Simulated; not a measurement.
# Frequency calculation, with input and output: CH₂BF₃O

System: CH₂BF₃O, SMILES OC(F)B(F)F.
Method: MP2/6-31G*, RHF.

The geometry was optimised with MP2/6-31G*. Figures and captions count atoms from 1; the log counts them from 0 in places.

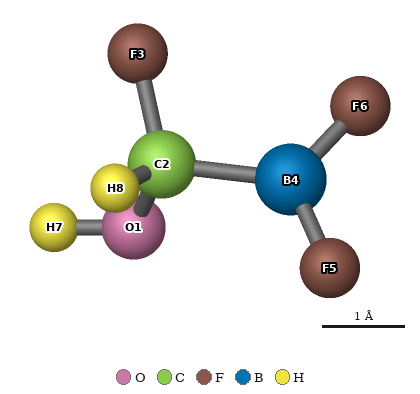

*The structure as given in the input (ball-and-stick view, seen at a tilt; atoms are numbered from 1 in the order of the input).*

## The input
```yaml
basis:
  gaussian: {orbitals: "6-31G*"}
crystal:
  periodic: [false, false, false]
  atoms:
    - {symbol: O, position_ang: [-0.223278, -1.306447, 0.462413]}
    - {symbol: C, position_ang: [0.464536, -0.164289, 0.048212]}
    - {symbol: F, position_ang: [1.203667, 0.380857, 1.104964]}
    - {symbol: B, position_ang: [-0.667592, 0.860251, -0.397746]}
    - {symbol: F, position_ang: [-1.210392, 0.756563, -1.605220]}
    - {symbol: F, position_ang: [-1.093046, 1.812322, 0.414946]}
    - {symbol: H, position_ang: [0.426231, -2.005237, 0.658561]}
    - {symbol: H, position_ang: [1.192074, -0.391120, -0.741830]}
correlation: {method: mp2}
phonons: {temperatures: {t_min: 298.15, t_max: 298.15, t_step: 1}}
```

Machine: 1 thread of Arm Neoverse N1, 112 GiB of memory available, shared host.

Launched with:
```bash
dft run input.yaml --threads 1 --pin off --max-ram 3480MiB --events-out events.jsonl --progress --plain --runs-dir runs
```

## The program's output
```
Functional definition: HF
  name "HF"
  exchange = exact_x
  correlation = 0
these checks for a lower state are left out or cut short: cluster_reference
939 factors; integrals over basis functions are off by at most 3.0e-4 eV
mean field evaluation 1: about -11887.7210 eV, gradient 4.4e1 eV
mean field evaluation 2: about -11887.7888 eV, gradient 4.5e1 eV
mean field evaluation 4: about -11891.5533 eV, gradient 3.2e0 eV
mean field evaluation 8: about -11891.5921 eV, gradient 1.4e-1 eV
mean field -11891.59221543 eV, -437.0079535065 hartree, gradient 8.8e-6 eV, S^2 0.000000; 0 other end points of the search recorded, 0 dependent functions left out
6 core orbitals not correlated: weight in the atoms' cores, before any rotation towards them, 1.000 or more for the frozen orbitals, at most 0.000 for the correlated occupied ones
reference -11891.59221543 eV, -437.0079535065 hartree; 18, 18 occupied and 70, 70 virtual orbitals, 939 factors
second order -24.22276983 eV of doubles, -0.00000000 eV of singles
the calculation of the forces begins
these checks for a lower state are left out or cut short: starts, cluster_reference, orbital_swaps, neighbouring_geometries, increment
939 factors; integrals over basis functions are off by at most 3.0e-4 eV
mean field evaluation 16: about -11891.5962 eV, gradient 1.6e-1 eV
mean field -11891.59631974 eV, -437.0081043371 hartree, gradient 2.7e-6 eV, S^2 0.000000; 0 other end points of the search recorded, 0 dependent functions left out
[... from here on the field's lines of each further geometry are left out, up to the last ...]
6 core orbitals not correlated: weight in the atoms' cores, before any rotation towards them, 1.000 or more for the frozen orbitals, at most 0.000 for the correlated occupied ones
reference -11891.59323567 eV, -437.0079909994 hartree; 18, 18 occupied and 70, 70 virtual orbitals, 939 factors
second order -24.22169003 eV of doubles, -0.00000000 eV of singles
the calculation of the forces begins
these checks for a lower state are left out or cut short: starts, cluster_reference, orbital_swaps, neighbouring_geometries, increment
939 factors; integrals over basis functions are off by at most 3.0e-4 eV
mean field -11891.59106763 eV, -437.0079113255 hartree, gradient 1.5e-6 eV, S^2 0.000000; 0 other end points of the search recorded, 0 dependent functions left out
6 core orbitals not correlated: weight in the atoms' cores, before any rotation towards them, 1.000 or more for the frozen orbitals, at most 0.000 for the correlated occupied ones
reference -11891.59106763 eV, -437.0079113255 hartree; 18, 18 occupied and 70, 70 virtual orbitals, 939 factors
second order -24.22385437 eV of doubles, -0.00000000 eV of singles
the calculation of the forces begins
Total energy: -11915.81498526 eV, -437.8981238789 hartree
Atom 0 at    -0.223278    -1.306447     0.462413 Å, force    -0.000935     0.000696    -0.000083 eV/Å
Atom 1 at     0.464536    -0.164289     0.048212 Å, force     0.001463     0.000122    -0.000988 eV/Å
Atom 2 at     1.203667     0.380857     1.104964 Å, force     0.000109     0.000001     0.000278 eV/Å
Atom 3 at    -0.667592     0.860251    -0.397746 Å, force    -0.001894     0.000729    -0.000585 eV/Å
Atom 4 at    -1.210392     0.756563    -1.605220 Å, force     0.000327     0.000323     0.001214 eV/Å
Atom 5 at    -1.093046     1.812322     0.414946 Å, force     0.000725    -0.001349    -0.000794 eV/Å
Atom 6 at     0.426231    -2.005237     0.658561 Å, force     0.000406    -0.000449     0.000158 eV/Å
Atom 7 at     1.192074    -0.391120    -0.741830 Å, force    -0.000201    -0.000074     0.000800 eV/Å
Dipole moment:     0.305897    -0.325835    -0.201895 e Å
Vibrations: 26.98 176.83 223.56 341.47 409.66 512.62 579.94 689.12 813.43 1078.42 1138.22 1241.87 1316.94 1417.37 1486.87 1545.94 3098.15 3750.44 cm⁻¹, zero-point energy 1.230408 eV
Checks for a lower state left out: cluster_reference
```

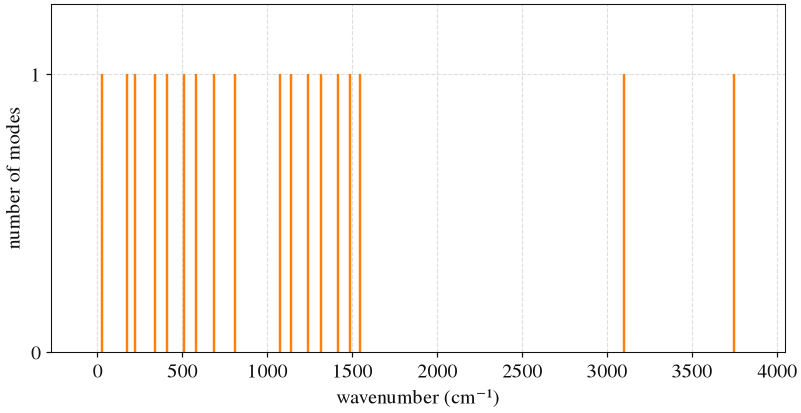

*Harmonic vibrational wavenumbers from the force constants; neighbouring modes closer than 17 cm⁻¹ are counted in one stick.*

18 modes from 27 to 3750 cm⁻¹, none imaginary.

## Results in brief

- outcome: converged
- total energy: −437.898124 hartree
- SCF energy: −437.007954 hartree
- MP2 energy: −437.898124 hartree
- correlation energy: −0.890170 hartree
- basis functions: 94
- largest force: 0.002 eV/Å
- SCF solution under orbital rotations: stable
- zero-point energy: 0.045217 hartree
- wavenumbers, lowest and highest: 27 and 3750 cm⁻¹
- wall time: 5 min
- peak memory: 0.2 GiB
